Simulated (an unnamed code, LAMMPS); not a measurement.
# Aqueous Rb+ and HSO4-, 2.2 mol of salt per kg of water at 360 K (82 atoms): cost and accuracy of settings, part 3 of 4

Aim: see how far forces, energy, pressure and gap of aqueous Rb+ and HSO4-, 2.2 mol of salt per kg of water at 360 K (82 atoms) move when the settings change, and what each change costs. A setting counts as converged where the r.m.s. difference of forces stays under 1 % of the r.m.s. force.

unnamed code; Kohn-Sham DFT, PBE+D4, PAW (set soft_2), plane waves.

The cell: 29 O, 1 S, 51 H and 1 Rb. The network of contacts between molecules at the start is that of the classical potential that made the cell. The concentration wasn't checked against solubility and may exceed it. The density was typed from a rule of thumb and may lie off the real one at this temperature. Only the Γ point is sampled in the main run, in a cell whose shortest periodic width is 9 Å.

So far. Step 5 (Charge -1 (smearing 0.025 eV, spin polarised)): Forces differ from the reference by 71 meV/Å r.m.s., 11 % of their size. The charged cell sits on a uniform background, and 2 levels, counted over both spins, are partly filled, with a moment of 0.00 μB; smearing, self-interaction or a start without moments can each leave the charge so. Step 6 (Functional PBE0+D4): Forces differ from the reference by 374 meV/Å r.m.s., 58 % of their size; the pressure by -2.5 GPa and the gap by +2.7 eV.

**7. Cutoff 500 eV**

A higher cutoff tests whether the basis of the reference is converged. It goes from 420 to 500 eV.

This step: Kohn-Sham DFT, PBE+D4, PAW (set soft_2), plane waves (unnamed code).

File input.yaml:

```yaml
crystal:
  lattice:
    - [9.41076, 0.0, 0.0]
    - [0.0, 9.41076, 0.0]
    - [0.0, 0.0, 9.41076]
  atoms:
    [... the 82 atom lines of step 3 ...]
kpoints:
  mp_grid: { grid: [1, 1, 1] }
hamiltonian:
  xc: pbe
  dispersion: d4
scf:
  occupations: { method: fixed }
output:
  forces: true
  stress: true
  populations: true
  dos:
    method: { smearing: { sigma: 0.15 } }
    de: 0.1
    projected: { site_lists: { H: [H], O: [O], Rb: [Rb], S: [S] } }
  eigenvalues: true
basis:
  ecutwfc: "500 eV"
```

On the command line:

```console
$ dft run input.yaml --threads 4 --pin off --max-ram 8192MiB --backend cpu --events-out ev --progress --plain --runs-dir out
```

Numbers of over 12 decimals in the logs are rounded to 6 here.

Output:

```text
[...]
Crystal: 82 atoms, lattice volume = 833.440 Å³
Basis set: ecut = 500 eV, 21247 PW (Γ), exchange–correlation on 144×144×144 points (8 copies of the dense FFT grid, shifted against one another)
Bands: 202, of which v1, the nominal top of the filled ones, is band 120 counted from 1 (119 counted from 0)
Symmetry: 1 space group operations
[...]
k-points: 1
[...]
SCF iter   1: F=—  HF=-21446.199417 eV  |F-HF|=—  |Δ(HF+E_count)|=         —  Δρ=3.46e-3  dr2=1.35e-1  ethr=1.77e-3  ⟨swp⟩=4.0  Hψ=788  notcnv=0  defer=75
[...]
SCF iter   8: F=—  HF=-21446.124138 eV  |F-HF|=—  |Δ(HF+E_count)|=   8.09e-7  Δρ=8.83e-6  dr2=5.80e-7  ethr=6.15e-10  ⟨swp⟩=3.0  Hψ=289  notcnv=0  defer=75
SCF iter   9: F=-21446.124138 eV  HF=-21446.124138 eV  |F-HF|=9.84e-9  |Δ(HF+E_count)|=   6.89e-8  Δρ=1.77e-6  dr2=2.42e-8  ethr=4.17e-11  ⟨swp⟩=15.0  Hψ=1610  notcnv=0
SCF 1 converged in 9 iterations: F = -21446.124138 eV  dr2 = 2.42e-8
[...]
SCF converged after 9 iterations
Free energy (F): -21446.124138 eV
[...]
Internal energy: -21446.124138 eV  (E = F + TS)
E sigma→0 (E₀):  -21446.124138 eV
Fermi energy:    -1.529714 eV
[...]
Σ components = -21446.124138   (vs F -21446.124138, Δ=0.00e0)
--- Forces (eV/Å), atoms counted from 1 ---
  atom   1  O      0.79347029     2.28401291     1.43030502
  atom   2  S     -1.50098751     0.11668768     0.05681836
  atom   3  O      1.10835598    -0.54081663    -2.52993119
  atom   4  O      0.99814937    -1.32373288     1.00271183
[...]
atom  82  Rb    -0.14708809     0.08944642    -0.11480003
  max |Σ_I F_I| component: 2.54e-5 eV/Å
--- Stress (GPa, compression-positive) ---
       -1.344595       0.065938       0.003392
        0.065938      -0.439474       0.060547
        0.003393       0.060547      -1.222483
  P = ⅓ Tr σ = -1.0022 GPa (-10.022 kbar)
--- Band table (eV) ---
[...]
--- Löwdin populations: 82 sites ---
  site symbol       q [e]
     0      O      6.6533
     1      S      3.4377
     2      O      6.7515
[...]
81     Rb      8.1200
  spilling = 0.011890 (of n_electrons = 240.000000)
```

Run time: 26 s. Hardware: 4 threads of Arm Neoverse N1, shared host; peak memory 1 GiB.

Forces differ from the reference by 5.8 meV/Å r.m.s., 0.89 % of their size, within a tolerance of 1 %; the energy by -3.9 meV/atom and the pressure by -0.035 GPa.

**8. With accuracy = "medium" and basis.ecutwfc = "250 eV"**

Changed here: accuracy = "medium" and basis.ecutwfc = "250 eV".

Edit input.yaml of step 7 so:

```diff
@@ -19,3 +19,3 @@
   dos:
-    method: { smearing: { sigma: 0.15 } }
+    method: { smearing: { sigma: 0.08 } }
     de: 0.1
@@ -23,3 +23,4 @@
   eigenvalues: true
+accuracy: medium
 basis:
-  ecutwfc: "500 eV"
+  ecutwfc: "250 eV"
```

Output:

```text
Warning: basis.ecutwfc = 250 eV is below the records' recommended 420 eV, and the density's cutoff is lower with it unless basis.ecutrho_ratio is high enough to keep the records' density cutoff: compare with a run at a higher cutoff
[...]
Crystal: 82 atoms, lattice volume = 833.440 Å³
Basis set: ecut = 250 eV, 7497 PW (Γ), exchange–correlation on 100×100×100 points (8 copies of the dense FFT grid, shifted against one another)
Bands: 202, of which v1, the nominal top of the filled ones, is band 120 counted from 1 (119 counted from 0)
Symmetry: 1 space group operations
[...]
k-points: 1
[...]
SCF iter   1: F=—  HF=-21388.537284 eV  |F-HF|=—  |Δ(HF+E_count)|=         —  Δρ=4.46e-2  dr2=4.98e0  ethr=1.77e-3  ⟨swp⟩=5.0  Hψ=734  notcnv=0  defer=79
[...]
SCF iter   9: F=-21387.341480 eV  HF=-21387.341480 eV  |F-HF|=5.84e-9  |Δ(HF+E_count)|=   2.83e-7  Δρ=3.27e-6  dr2=8.71e-8  ethr=4.17e-11  ⟨swp⟩=18.0  Hψ=1486  notcnv=0
SCF 1 converged in 9 iterations: F = -21387.341480 eV  dr2 = 8.71e-8
[...]
SCF converged after 9 iterations
Free energy (F): -21387.341480 eV
[...]
Internal energy: -21387.341480 eV  (E = F + TS)
E sigma→0 (E₀):  -21387.341480 eV
Fermi energy:    -1.504620 eV
[...]
--- Forces (eV/Å), atoms counted from 1 ---
  atom   1  O      0.90019617     2.89638267     1.69063122
  atom   2  S     -1.59156032    -0.07641925    -0.16725038
  atom   3  O      1.27275000    -0.46124079    -2.92846560
  atom   4  O      1.15903699    -1.80710554     1.36884473
  atom   5  O     -2.71687024     0.50677317     0.15273255
  atom   6  H      0.89747766     0.49920991     0.04099196
  atom   7  O      0.11367144    -0.45580615    -0.41353797
  atom   8  H     -1.27756547    -0.05159469    -0.56973528
  atom   9  H      1.29995869    -0.03822864     0.28143884
  atom  10  O      0.61612005    -0.69103897     0.14343363
  atom  11  H      0.35582986    -0.75391496     0.22477168
  atom  12  H     -0.63870815     1.31355169    -0.26306349
  atom  13  O     -0.42176132    -0.36970225     0.56075389
  atom  14  H     -0.63109393    -0.25103930    -0.28710080
[...]
atom  81  H     -0.03777999     0.62717045     0.12443081
  atom  82  Rb    -0.15127978     0.09863866    -0.10242314
  max |Σ_I F_I| component: 7.63e-4 eV/Å
--- Stress (GPa, compression-positive) ---
       -2.608194       0.051342       0.093567
        0.051342      -1.410148      -0.004240
        0.093566      -0.004240      -2.311450
  P = ⅓ Tr σ = -2.1099 GPa (-21.099 kbar)
--- Band table (eV) ---
[...]
--- Löwdin populations: 82 sites ---
  site symbol       q [e]
     0      O      6.6760
     1      S      3.4128
     2      O      6.7728
[...]
81     Rb      8.1149
  spilling = 0.010984 (of n_electrons = 240.000000)
```

Elapsed: 14 s, on 4 threads; peak memory 0.52 GiB.

The program notes that the cutoff lies under the one recommended for these potentials.

Forces differ from the reference by 156 meV/Å r.m.s., 24 % of their size, far over a tolerance of 1 %; the energy by +713 meV/atom, the pressure by -1.1 GPa and the gap by -0.15 eV.

**9. The ladder side by side**

Each row is set against the plane-wave reference (Kohn-Sham DFT, PBE+D4, PAW (set soft_2), plane waves; r.m.s. force component 0.648 eV/Å). Energies are set beside the reference only for runs with its functional, potentials and electron count. The program adds a Pulay correction for the finite basis to its stress, so pressure follows the cutoff otherwise than in a code without one. Times are for 4 threads of Arm Neoverse N1, shared host. The reference's time includes ELF and grids, which some other runs skip.

| run | Δ force, r.m.s. (meV/Å) | share of r.m.s. force (%) | Δ energy (meV/atom) | Δ pressure (GPa) | Δ gap (eV) | cycles | time | host memory (GiB) |
| --- | --- | --- | --- | --- | --- | --- | --- | --- |
| reference | - | - | - | - | - | 9 | 23 s | 0.84 |
| k-mesh 2×2×2 | 7.05 | 1.09 | -1.08 | -0.0183 | 0.0069 | 9 | 1.8 min | 3.5 |
| charge -1 (smearing 0.025 eV, spin polarised) | 70.6 | 10.9 | - | - | - | 13 | 31 s | 1.2 |
| functional PBE0+D4 | 374 | 57.7 | - | -2.54 | 2.66 | 15 | 3.1 min | 1.6 |
| cutoff 500 eV | 5.76 | 0.889 | -3.89 | -0.0354 | 0.001 | 9 | 26 s | 1.0 |
| accuracy = "medium" and basis.ecutwfc = "250 eV" | 156 | 24.1 | 713 | -1.14 | -0.151 | 9 | 14 s | 0.52 |

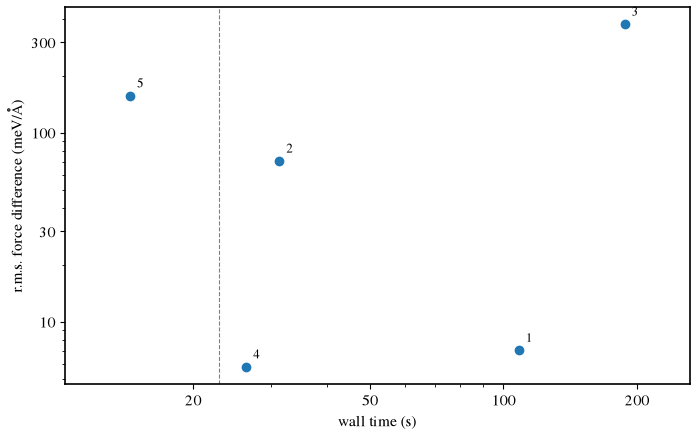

Force difference from the reference against wall time; the dashed line marks the reference's time. Points: 1 k-mesh 2×2×2; 2 charge -1 (smearing 0.025 eV, spin polarised); 3 functional PBE0+D4; 4 cutoff 500 eV; 5 accuracy = "medium" and basis.ecutwfc = "250 eV".

**10. What the reference run shows**

With the settings judged, the reference run is read for its physics.

Length of the force by element:

| element | coordination | atoms | mean length of the force (eV/Å) | spread | least | most |
| --- | --- | --- | --- | --- | --- | --- |
| H | all | 51 | 1.06 | 0.294 | 0.276 | 1.69 |
| O | all | 29 | 0.973 | 0.649 | 0.338 | 2.81 |
| Rb | all | 1 | 0.207 | 0 | 0.207 | 0.207 |
| S | all | 1 | 1.51 | 0 | 1.51 | 1.51 |

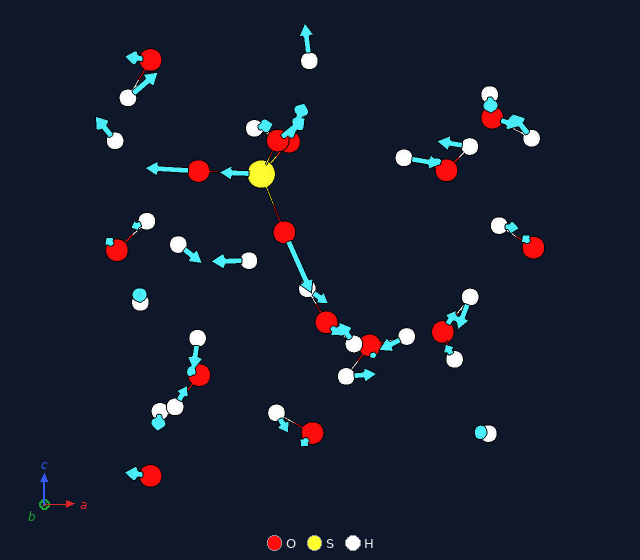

Forces as arrows; the longest in the cell is 2.81 eV/Å. Drawn is a slice 4 Å thick, seen along the normal of the ac plane. Bonds to atoms that aren't drawn are left out.

Löwdin charges by element (they lack the spilled electrons, 0.035 e an atom on average):

| element | coordination | atoms | mean charge (e) | spread | least | most |
| --- | --- | --- | --- | --- | --- | --- |
| H | all | 51 | 0.388 | 0.0118 | 0.361 | 0.419 |
| O | all | 29 | -0.703 | 0.032 | -0.790 | -0.643 |
| Rb | all | 1 | 0.880 | 0 | 0.880 | 0.880 |
| S | all | 1 | 2.56 | 0 | 2.56 | 2.56 |

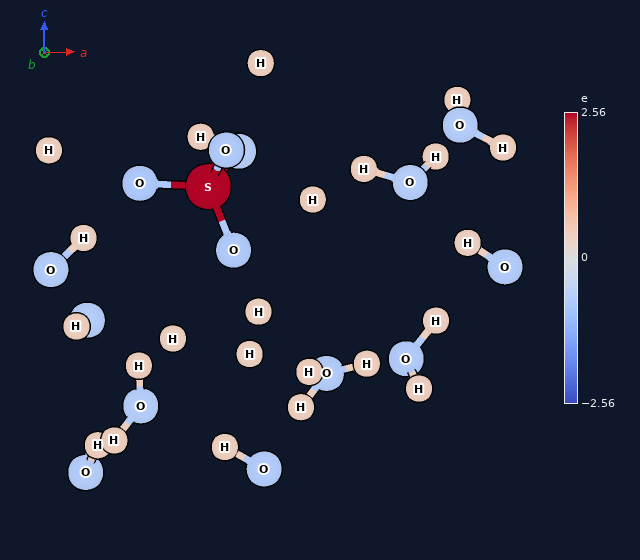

Atoms coloured by Löwdin charge. Drawn is a slice 4 Å thick, seen along the normal of the ac plane. Bonds to atoms that aren't drawn are left out.

States in the cell by windows of 1 eV, zero at the Fermi level; the larger projections on atomic orbitals stand beside the total:

| from (eV) | to (eV) | total | O p | H s |
| --- | --- | --- | --- | --- |
| -14 | -11 | 0.0 | 0.0 | 0.0 |
| -11 | -10 | 2.0 | 1.0 | 0.3 |
| -10 | -9 | 0.0 | 0.0 | 0.0 |
| -9 | -8 | 9.4 | 3.8 | 1.3 |
| -8 | -7 | 16.0 | 9.5 | 3.9 |
| -7 | -6 | 30.5 | 20.9 | 8.0 |
| -6 | -5 | 8.0 | 5.7 | 1.6 |
| -5 | -4 | 8.4 | 6.9 | 0.7 |
| -4 | -3 | 21.9 | 18.1 | 1.6 |
| -3 | -2 | 23.7 | 20.5 | 1.1 |
| -2 | -1 | 30.6 | 29.6 | 0.2 |
| -1 | 0 | 28.1 | 27.6 | 0.1 |
| 0 | 1 | 1.3 | 1.3 | 0.0 |
| 1 | 3 | 0.0 | 0.0 | 0.0 |
| 3 | 4 | 0.2 | 0.0 | 0.1 |
| 4 | 5 | 1.8 | 0.1 | 1.0 |

With fixed occupations the program's Fermi level is the highest filled level; weight inside the gap is the broadening of levels at its edges.

Between -25 and -14 eV lie 60 more states.

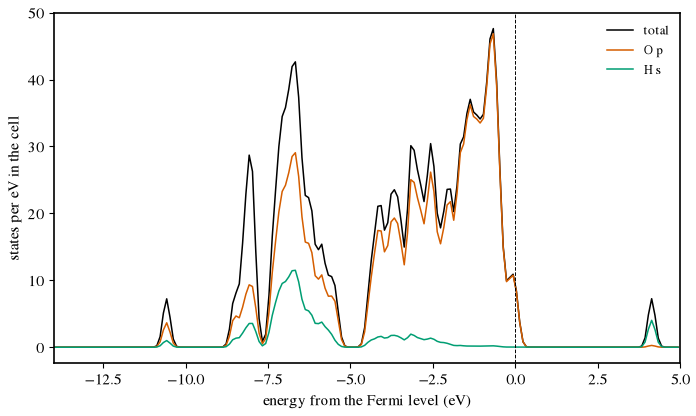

Total and projected density of states, with the broadening of the input.

The levels nearest the highest filled one (over half full), pooled over k-points and spins:

| level less the highest filled one (eV) | occupation |
| --- | --- |
| -0.600 | 2 |
| -0.554 | 2 |
| -0.503 | 2 |
| -0.396 | 2 |
| -0.168 | 2 |
| 0 | 2 |
| 4.13 | 0 |
| 5.96 | 0 |
| 6.08 | 0 |
| 6.22 | 0 |
| 6.35 | 0 |
| 6.41 | 0 |

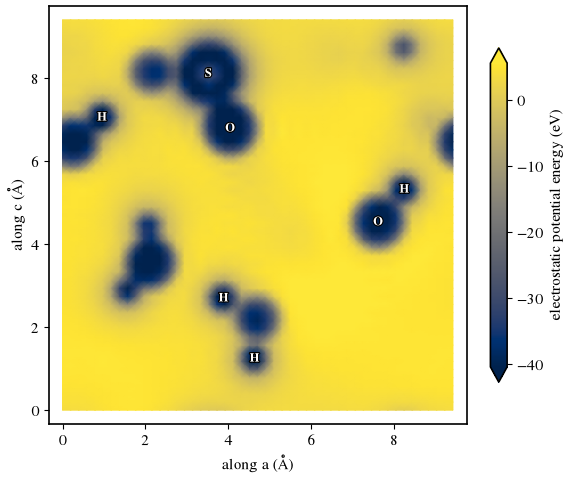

Electrostatic potential energy in the ac plane at fractional y = 0.420, with atoms of S and O and H within 0.2 Å of it. With pseudopotentials it is smooth inside the atoms' cores, unlike the true potential. The map starts off the cell's origin, so that atoms lie inside it.

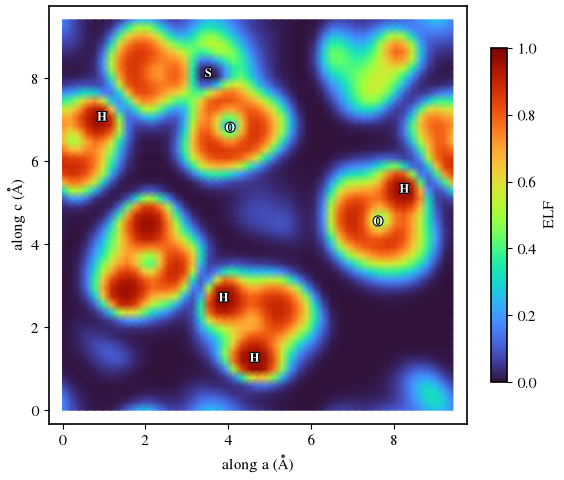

ELF in the ac plane at fractional y = 0.420, with atoms of S and O and H within 0.2 Å of it. It is the smooth field of the valence electrons, not physical close to the nuclei. The map starts off the cell's origin, so that atoms lie inside it.

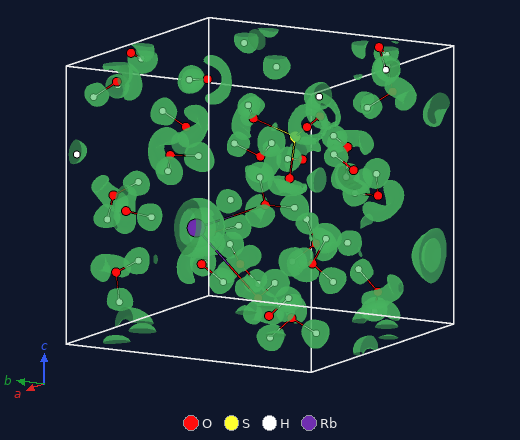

Surface of ELF = 0.85. Bonds to atoms that aren't drawn are left out.

Mean Löwdin charges: H +0.39, O -0.70, Rb +0.88, S +2.56 e (they miss 1.2 % of the electrons, so they add up to more than the cell's charge). The largest share in the top eV of filled states is O p (99 % of the projected weight), and in the lowest eV of empty states H s (59 % of the projected weight).

(Continued in part 4 of 4.)

[Logs are printed without paths, hosts, clocks, repeated set-up lines and the standing remarks that a program may print on its own settings, such as how far it seeks lower states.]

[Hosts, paths, dates, database ids (printed as entryN), source tags and the programs' standing remarks are cut or masked in the printed files.]
